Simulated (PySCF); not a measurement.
# C5H5F: core binding energies at several levels of theory, part 2 of 4

PySCF 2.14.0. Atoms count from 0. Earlier steps stand in the parts before.

## 5. X-ray photoelectron lines: PBE0, X2C

Job settings and geometry (Å):

```
{"job": {"kind": "xps", "xc": "PBE0"}, "charge": 0, "multiplicity": 1}
F      0.775809     1.614902    -0.963784
C      0.224408     0.627480    -0.239502
C     -1.238356     0.533682     0.133043
C     -1.253287    -0.790273    -0.102613
C      0.197491    -0.837247    -0.550274
C      1.072250    -0.302437     0.579645
H     -1.923999     1.228416     0.624196
H     -1.960918    -1.584286     0.150401
H      0.611125    -1.326380    -1.433923
H      2.143448    -0.247539     0.353552
H      0.821637    -0.524513     1.622578
```

With the program's defaults for keys left out, this is: delta-SCF UKS PBE0, pcX-2 on the ionised atom, pcseg-1 elsewhere, spin-free X2C.

Standard output:

```text
ground state, core basis on atom 0 (F), 140 functions
  cycle   1  E = -293.05990397  |g| = 4.76e-01
  cycle   2  E = -293.04199498  |g| = 6.22e-01
  cycle   3  E = -293.09987190  |g| = 6.25e-02
  cycle   4  E = -293.10046722  |g| = 2.91e-02
  cycle   5  E = -293.10065589  |g| = 7.53e-03
  cycle   6  E = -293.10066748  |g| = 3.62e-03
  cycle   7  E = -293.10067116  |g| = 5.85e-04
  cycle   8  E = -293.10066976  |g| = 1.70e-04
  E(ground) = -293.10056364 Eh
hole in F 1s of atom 0
  cycle   1  E = -266.77210495  |g| = 2.60e+00
  cycle   2  E = -266.68532604  |g| = 2.12e+00
  cycle   3  E = -267.57799379  |g| = 4.73e-01
  cycle   4  E = -267.60985468  |g| = 3.63e-01
  cycle   5  E = -267.67405531  |g| = 6.55e-02
  cycle   6  E = -267.67602435  |g| = 2.15e-02
  cycle   7  E = -267.67624446  |g| = 3.92e-03
  cycle   8  E = -267.67625206  |g| = 8.50e-04
  cycle   9  E = -267.67625220  |g| = 1.97e-04
  E(ion) = -267.67607065 Eh   <S^2> = 0.7555   hole on atom = 1.000   binding energy = 691.836 eV
ground state, core basis on atom 1 (C), 140 functions
  cycle   1  E = -293.05625022  |g| = 9.84e-02
  cycle   2  E = -293.05500687  |g| = 1.18e-01
  cycle   3  E = -293.05722899  |g| = 1.55e-02
  cycle   4  E = -293.05726510  |g| = 5.58e-03
  cycle   5  E = -293.05727189  |g| = 7.60e-04
  cycle   6  E = -293.05727340  |g| = 1.69e-04
  E(ground) = -293.05681391 Eh
hole in C 1s of atom 1
  cycle   1  E = -281.74296234  |g| = 1.53e+00
  cycle   2  E = -280.90283821  |g| = 2.02e+00
  cycle   3  E = -282.25124826  |g| = 3.61e-01
  cycle   4  E = -282.28490856  |g| = 2.03e-01
  cycle   5  E = -282.30219679  |g| = 5.78e-02
  cycle   6  E = -282.30369810  |g| = 1.80e-02
  cycle   7  E = -282.30383864  |g| = 4.23e-03
  cycle   8  E = -282.30385156  |g| = 2.34e-03
  cycle   9  E = -282.30385731  |g| = 8.10e-04
  cycle  10  E = -282.30385937  |g| = 4.17e-04
  E(ion) = -282.30343208 Eh   <S^2> = 0.7677   hole on atom = 1.000   binding energy = 292.614 eV
ground state, core basis on atom 2 (C), 140 functions
  cycle   1  E = -293.05189283  |g| = 6.29e-02
  cycle   2  E = -293.05180135  |g| = 3.32e-02
  cycle   3  E = -293.05191456  |g| = 2.42e-02
  cycle   4  E = -293.05203729  |g| = 4.94e-03
  cycle   5  E = -293.05204441  |g| = 6.12e-04
  cycle   6  E = -293.05204289  |g| = 1.70e-04
  E(ground) = -293.05168695 Eh
hole in C 1s of atom 2
  cycle   1  E = -281.81234616  |g| = 1.52e+00
  cycle   2  E = -281.14722546  |g| = 1.83e+00
  cycle   3  E = -282.31909910  |g| = 3.78e-01
  cycle   4  E = -282.36772211  |g| = 1.85e-01
  cycle   5  E = -282.38272641  |g| = 3.74e-02
  cycle   6  E = -282.38338421  |g| = 1.26e-02
  cycle   7  E = -282.38350412  |g| = 4.92e-03
  cycle   8  E = -282.38356659  |g| = 3.06e-03
  cycle   9  E = -282.38360011  |g| = 2.47e-03
  cycle  10  E = -282.38361312  |g| = 8.12e-04
  cycle  11  E = -282.38361455  |g| = 2.23e-04
  E(ion) = -282.38328696 Eh   <S^2> = 0.7928   hole on atom = 1.000   binding energy = 290.302 eV
ground state, core basis on atom 3 (C), 140 functions
  cycle   1  E = -293.05147642  |g| = 6.19e-02
  cycle   2  E = -293.05115172  |g| = 4.27e-02
  cycle   3  E = -293.05127748  |g| = 3.63e-02
  cycle   4  E = -293.05161264  |g| = 1.16e-03
  cycle   5  E = -293.05161286  |g| = 3.05e-04
  E(ground) = -293.05128396 Eh
hole in C 1s of atom 3
  cycle   1  E = -281.80714380  |g| = 1.52e+00
  cycle   2  E = -281.13160429  |g| = 1.84e+00
  cycle   3  E = -282.31568885  |g| = 3.70e-01
  cycle   4  E = -282.36386928  |g| = 1.77e-01
  cycle   5  E = -282.37842764  |g| = 3.82e-02
  cycle   6  E = -282.37914480  |g| = 1.41e-02
  cycle   7  E = -282.37928465  |g| = 5.44e-03
  cycle   8  E = -282.37936740  |g| = 3.53e-03
  cycle   9  E = -282.37941811  |g| = 2.91e-03
  cycle  10  E = -282.37943729  |g| = 9.78e-04
  cycle  11  E = -282.37943932  |g| = 2.47e-04
  E(ion) = -282.37923709 Eh   <S^2> = 0.8004   hole on atom = 1.000   binding energy = 290.401 eV
ground state, core basis on atom 4 (C), 140 functions
  cycle   1  E = -293.05222598  |g| = 6.02e-02
  cycle   2  E = -293.05219612  |g| = 2.18e-02
  cycle   3  E = -293.05220420  |g| = 2.09e-02
  cycle   4  E = -293.05230587  |g| = 3.49e-03
  cycle   5  E = -293.05230903  |g| = 4.12e-04
  E(ground) = -293.05198334 Eh
hole in C 1s of atom 4
  cycle   1  E = -281.80981864  |g| = 1.53e+00
  cycle   2  E = -281.13811486  |g| = 1.86e+00
  cycle   3  E = -282.32176366  |g| = 3.53e-01
  cycle   4  E = -282.35493718  |g| = 2.08e-01
  cycle   5  E = -282.37334635  |g| = 4.98e-02
  cycle   6  E = -282.37444177  |g| = 1.74e-02
  cycle   7  E = -282.37456768  |g| = 4.13e-03
  cycle   8  E = -282.37457873  |g| = 2.14e-03
  cycle   9  E = -282.37458450  |g| = 7.78e-04
  cycle  10  E = -282.37458569  |g| = 3.42e-04
  E(ion) = -282.37426648 Eh   <S^2> = 0.7663   hole on atom = 1.000   binding energy = 290.555 eV
ground state, core basis on atom 5 (C), 140 functions
  cycle   1  E = -293.05010878  |g| = 6.07e-02
  cycle   2  E = -293.05003546  |g| = 2.73e-02
  cycle   3  E = -293.05007452  |g| = 2.40e-02
  cycle   4  E = -293.05021073  |g| = 4.16e-03
  cycle   5  E = -293.05021432  |g| = 3.71e-04
  E(ground) = -293.05004114 Eh
hole in C 1s of atom 5
  cycle   1  E = -281.80559478  |g| = 1.52e+00
  cycle   2  E = -281.23053985  |g| = 1.78e+00
  cycle   3  E = -282.32647624  |g| = 3.15e-01
  cycle   4  E = -282.35974630  |g| = 1.45e-01
  cycle   5  E = -282.36655930  |g| = 3.73e-02
  cycle   6  E = -282.36702331  |g| = 1.13e-02
  cycle   7  E = -282.36709016  |g| = 3.23e-03
  cycle   8  E = -282.36709614  |g| = 2.52e-03
  cycle   9  E = -282.36710063  |g| = 7.94e-04
  cycle  10  E = -282.36710067  |g| = 2.19e-04
  E(ion) = -282.36691553 Eh   <S^2> = 0.7657   hole on atom = 1.000   binding energy = 290.703 eV
```

Wall time 39 s (1 thread of Arm Neoverse V1, shared host); peak memory 0.53 GiB.

Binding energies by hole, beside the orbital energy of the ground state; the difference holds orbital relaxation and, for a density functional, its self-interaction error:

| hole | stands for | environment | ΔSCF (eV) | −ε (eV) | ⟨S²⟩ |
| --- | --- | --- | --- | --- | --- |
| F1s on F0 | F0 | fluorine on an sp3 carbon | 691.84 | 674.7 | 0.756 |
| C1s on C1 | C1 | three-membered-ring carbon bearing a halogen | 292.61 | 280.9 | 0.768 |
| C1s on C2 | C2 | alkene CH | 290.30 | 278.9 | 0.793 |
| C1s on C3 | C3 | alkene CH | 290.40 | 279.0 | 0.800 |
| C1s on C4 | C4 | three-membered-ring carbon | 290.56 | 278.9 | 0.766 |
| C1s on C5 | C5 | three-membered-ring carbon | 290.70 | 279.0 | 0.766 |

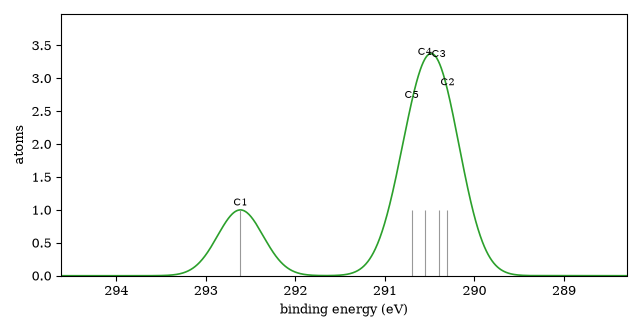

The C1s photoelectron lines, weighted by the number of atoms. Lines are broadened to a width of 0.60 eV (Gaussian).

## 6. Core-electron binding energies: PBE, X2C

Same as in step 5 but for these lines:

```diff
@@ -1,2 +1,2 @@
-{"job": {"kind": "xps", "xc": "PBE0"}, "charge": 0, "multiplicity": 1}
+{"job": {"kind": "xps", "xc": "PBE"}, "charge": 0, "multiplicity": 1}
 F      0.775809     1.614902    -0.963784
```

Level: delta-SCF UKS PBE, pcX-2 on the ionised atom, pcseg-1 elsewhere, spin-free X2C.

Standard output:

```text
ground state, core basis on atom 0 (F), 140 functions
  cycle   1  E = -293.02592679  |g| = 5.51e-01
  cycle   2  E = -292.94675497  |g| = 8.83e-01
  cycle   3  E = -293.08517093  |g| = 9.96e-02
  cycle   4  E = -293.08671291  |g| = 4.75e-02
  cycle   5  E = -293.08713043  |g| = 2.16e-02
  cycle   6  E = -293.08724834  |g| = 4.83e-03
  cycle   7  E = -293.08725337  |g| = 1.81e-03
  cycle   8  E = -293.08725413  |g| = 2.05e-04
  E(ground) = -293.08710047 Eh
hole in F 1s of atom 0
  cycle   1  E = -266.76436200  |g| = 2.61e+00
  cycle   2  E = -265.28647418  |g| = 2.79e+00
  cycle   3  E = -266.95160847  |g| = 1.17e+00
  cycle   4  E = -267.52045115  |g| = 5.49e-01
  cycle   5  E = -267.59563460  |g| = 3.71e-01
  cycle   6  E = -267.66508489  |g| = 1.15e-01
  cycle   7  E = -267.67109869  |g| = 3.40e-02
  cycle   8  E = -267.67167628  |g| = 5.66e-03
  cycle   9  E = -267.67168895  |g| = 2.23e-03
  cycle  10  E = -267.67169113  |g| = 3.78e-04
  E(ion) = -267.67143991 Eh   <S^2> = 0.7544   hole on atom = 1.000   binding energy = 691.595 eV
ground state, core basis on atom 1 (C), 140 functions
  cycle   1  E = -293.04222624  |g| = 1.09e-01
  cycle   2  E = -293.03893471  |g| = 1.62e-01
  cycle   3  E = -293.04313448  |g| = 3.05e-02
  cycle   4  E = -293.04317700  |g| = 2.21e-02
  cycle   5  E = -293.04330772  |g| = 2.11e-03
  cycle   6  E = -293.04331102  |g| = 4.49e-04
  E(ground) = -293.04270605 Eh
hole in C 1s of atom 1
  cycle   1  E = -281.74512907  |g| = 1.54e+00
  cycle   2  E = -279.50151971  |g| = 2.73e+00
  cycle   3  E = -282.16883648  |g| = 5.37e-01
  cycle   4  E = -282.17747348  |g| = 5.18e-01
  cycle   5  E = -282.29326981  |g| = 1.64e-01
  cycle   6  E = -282.30331738  |g| = 7.94e-02
  cycle   7  E = -282.30631822  |g| = 1.92e-02
  cycle   8  E = -282.30646625  |g| = 5.66e-03
  cycle   9  E = -282.30647977  |g| = 1.60e-03
  cycle  10  E = -282.30648109  |g| = 4.78e-04
  E(ion) = -282.30591622 Eh   <S^2> = 0.7635   hole on atom = 1.000   binding energy = 292.163 eV
ground state, core basis on atom 2 (C), 140 functions
  cycle   1  E = -293.03851499  |g| = 7.83e-02
  cycle   2  E = -293.03789113  |g| = 6.17e-02
  cycle   3  E = -293.03797264  |g| = 5.60e-02
  cycle   4  E = -293.03859645  |g| = 2.24e-02
  cycle   5  E = -293.03872700  |g| = 2.00e-03
  cycle   6  E = -293.03872689  |g| = 4.80e-04
  E(ground) = -293.03823842 Eh
hole in C 1s of atom 2
  cycle   1  E = -281.81449571  |g| = 1.53e+00
  cycle   2  E = -280.35218697  |g| = 2.31e+00
  cycle   3  E = -282.26300727  |g| = 5.20e-01
  cycle   4  E = -282.32428550  |g| = 3.70e-01
  cycle   5  E = -282.38195524  |g| = 8.82e-02
  cycle   6  E = -282.38477166  |g| = 3.60e-02
  cycle   7  E = -282.38541326  |g| = 9.25e-03
  cycle   8  E = -282.38545284  |g| = 4.63e-03
  cycle   9  E = -282.38546505  |g| = 1.04e-03
  cycle  10  E = -282.38546726  |g| = 5.11e-04
  cycle  11  E = -282.38546826  |g| = 3.02e-04
  E(ion) = -282.38501830 Eh   <S^2> = 0.7779   hole on atom = 1.000   binding energy = 289.889 eV
ground state, core basis on atom 3 (C), 140 functions
  cycle   1  E = -293.03816741  |g| = 7.71e-02
  cycle   2  E = -293.03666719  |g| = 8.02e-02
  cycle   3  E = -293.03691473  |g| = 7.35e-02
  cycle   4  E = -293.03837232  |g| = 4.39e-03
  cycle   5  E = -293.03837806  |g| = 8.01e-04
  cycle   6  E = -293.03837820  |g| = 3.12e-04
  E(ground) = -293.03793164 Eh
hole in C 1s of atom 3
  cycle   1  E = -281.80958108  |g| = 1.53e+00
  cycle   2  E = -280.13847883  |g| = 2.38e+00
  cycle   3  E = -282.23022131  |g| = 5.63e-01
  cycle   4  E = -282.26623070  |g| = 4.91e-01
  cycle   5  E = -282.36880959  |g| = 1.55e-01
  cycle   6  E = -282.37910699  |g| = 6.30e-02
  cycle   7  E = -282.38104822  |g| = 1.36e-02
  cycle   8  E = -282.38113074  |g| = 5.45e-03
  cycle   9  E = -282.38114838  |g| = 1.36e-03
  cycle  10  E = -282.38115109  |g| = 1.16e-03
  cycle  11  E = -282.38115195  |g| = 5.90e-04
  cycle  12  E = -282.38115240  |g| = 1.31e-04
  E(ion) = -282.38087920 Eh   <S^2> = 0.7816   hole on atom = 1.000   binding energy = 289.993 eV
ground state, core basis on atom 4 (C), 140 functions
  cycle   1  E = -293.03852572  |g| = 7.43e-02
  cycle   2  E = -293.03833315  |g| = 3.48e-02
  cycle   3  E = -293.03814164  |g| = 4.43e-02
  cycle   4  E = -293.03858654  |g| = 1.19e-02
  cycle   5  E = -293.03862223  |g| = 1.57e-03
  cycle   6  E = -293.03862420  |g| = 4.64e-04
  E(ground) = -293.03817272 Eh
hole in C 1s of atom 4
  cycle   1  E = -281.80998869  |g| = 1.54e+00
  cycle   2  E = -280.30742987  |g| = 2.37e+00
  cycle   3  E = -282.25366701  |g| = 5.30e-01
  cycle   4  E = -282.26302138  |g| = 4.85e-01
  cycle   5  E = -282.36637841  |g| = 1.33e-01
  cycle   6  E = -282.37376247  |g| = 6.27e-02
  cycle   7  E = -282.37534925  |g| = 1.19e-02
  cycle   8  E = -282.37540916  |g| = 3.58e-03
  cycle   9  E = -282.37541545  |g| = 6.04e-04
  cycle  10  E = -282.37541562  |g| = 4.13e-04
  E(ion) = -282.37497312 Eh   <S^2> = 0.7627   hole on atom = 1.000   binding energy = 290.160 eV
ground state, core basis on atom 5 (C), 140 functions
  cycle   1  E = -293.03706550  |g| = 7.49e-02
  cycle   2  E = -293.03674797  |g| = 4.28e-02
  cycle   3  E = -293.03659036  |g| = 4.88e-02
  cycle   4  E = -293.03714079  |g| = 1.37e-02
  cycle   5  E = -293.03719232  |g| = 1.10e-03
  cycle   6  E = -293.03719220  |g| = 3.86e-04
  E(ground) = -293.03694502 Eh
hole in C 1s of atom 5
  cycle   1  E = -281.80661628  |g| = 1.53e+00
  cycle   2  E = -280.40700364  |g| = 2.29e+00
  cycle   3  E = -282.27967024  |g| = 4.67e-01
  cycle   4  E = -282.31880925  |g| = 3.70e-01
  cycle   5  E = -282.36309258  |g| = 1.13e-01
  cycle   6  E = -282.36745855  |g| = 5.80e-02
  cycle   7  E = -282.36910339  |g| = 1.70e-02
  cycle   8  E = -282.36924303  |g| = 2.91e-03
  cycle   9  E = -282.36924823  |g| = 8.01e-04
  cycle  10  E = -282.36924738  |g| = 4.09e-04
  E(ion) = -282.36898187 Eh   <S^2> = 0.7625   hole on atom = 1.000   binding energy = 290.290 eV
```

It took 23 s on 1 thread of Arm Neoverse V1, shared host; peak memory 0.53 GiB.

Binding energies by hole, beside the orbital energy of the ground state; the difference holds orbital relaxation and, for a density functional, its self-interaction error:

| hole | stands for | environment | ΔSCF (eV) | −ε (eV) | ⟨S²⟩ |
| --- | --- | --- | --- | --- | --- |
| F1s on F0 | F0 | fluorine on an sp3 carbon | 691.60 | 660.6 | 0.754 |
| C1s on C1 | C1 | three-membered-ring carbon bearing a halogen | 292.16 | 271.6 | 0.763 |
| C1s on C2 | C2 | alkene CH | 289.89 | 269.5 | 0.778 |
| C1s on C3 | C3 | alkene CH | 289.99 | 269.7 | 0.782 |
| C1s on C4 | C4 | three-membered-ring carbon | 290.16 | 269.7 | 0.763 |
| C1s on C5 | C5 | three-membered-ring carbon | 290.29 | 269.7 | 0.762 |

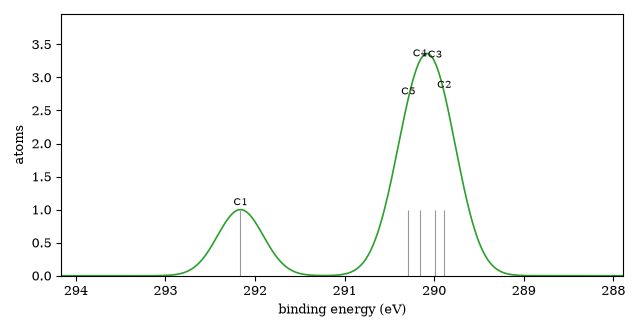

The C1s photoelectron lines, weighted by the number of atoms. Lines are broadened to a width of 0.60 eV (Gaussian).

(Continued in part 3 of 4.)
